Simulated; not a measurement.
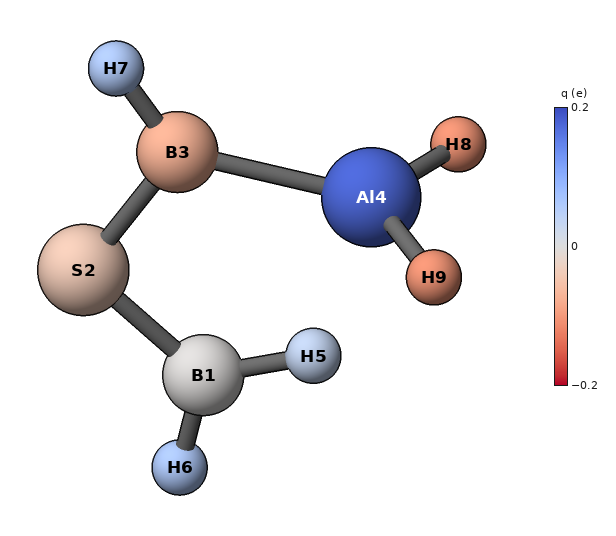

Atoms are coloured by their Mulliken charges. The geometry was computed by an optimisation with PBE0-D4/def2-TZVP. No frequency run is at hand to confirm it as a minimum. Level of theory: RKS PBE0-D4/def2-TZVP.

Give the Mulliken charges atom by atom.

```csv
atom,value (e)
B1,0.00
S2,−0.04
B3,−0.07
Al4,0.17
H5,0.03
H6,0.06
H7,0.05
H8,−0.10
H9,−0.10
```

Mulliken values depend strongly on the basis set and can even reverse the polarity of a bond.

Time and hardware: the PBE0-D4/def2-TZVP run behind this (9 atoms in its input) took 36 s on 2 threads of Arm Neoverse V1. The host was shared with other jobs. The program was a development build.
